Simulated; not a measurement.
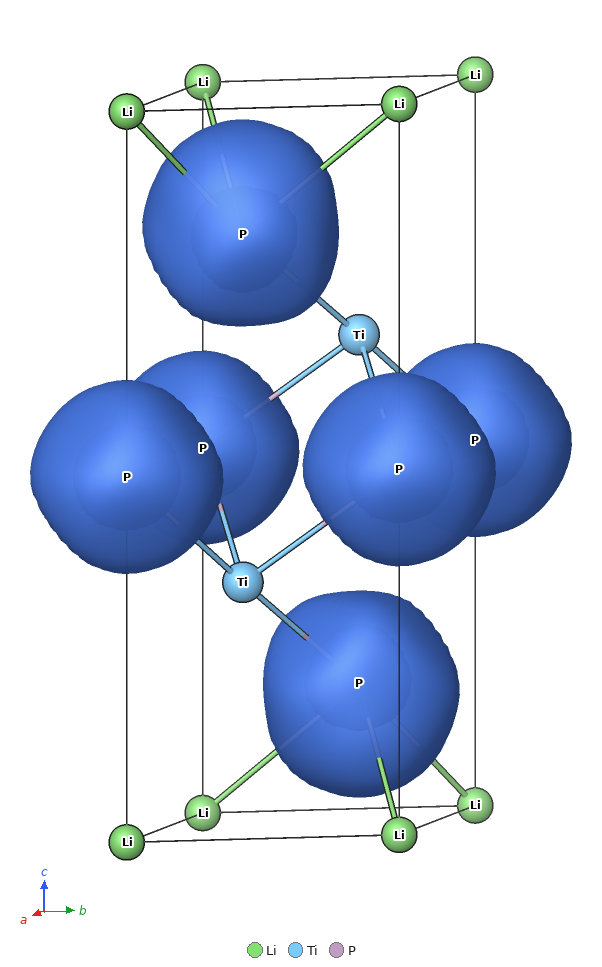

Figure 1: LiTi$_{2}$P$_{3}$. Isosurface of the electron localisation function at 0.7 (blue), seen slightly off an axis. Only the valence region is drawn (cores and ρ < 0.01 e/Å³ removed). Sticks mark near contacts.

Space group P-3m1; a cell that goes back to a database of computed crystals (as listed there, or changed since), not necessarily the ambient phase; started from the CaSm2S3-164 prototype, which need not be the ambient phase; computed without spin polarisation.

These are results of DFT, PBEsol, plane waves, PAW, not measurements.

In a PAW calculation such maps are meaningful between the atoms, not at the nuclei.

Where are the electrons localised?

The surface consists of three regions wrapped around P (the valence shell of each), counted in one cell of 6 atoms. Any copies at cell faces, edges or corners count once. Along the contacts the grid gives the following. Ti–P (2.45 Å): the ELF peaks at about 0.85 in the valence shell of P, 0.9 Å from its nucleus, and is about 0.50 at the midpoint. Li–P (2.61 Å): the ELF peaks at about 0.85 in the valence shell of P, 0.9 Å from its nucleus, and is about 0.70 at the midpoint.

Run time: the PBEsol relaxation behind this (6 atoms in its input) took 8.4 s (wall time) on 2 threads of AMD EPYC 7R13 (Zen 3), with a peak memory of 0.57 GiB. Command: `dft run input.yaml --threads 2 --pin off --max-ram 18432MiB --backend cpu --events-out ev --progress --plain --runs-dir out`. The host was shared, so the time is rough. The program was a development build.
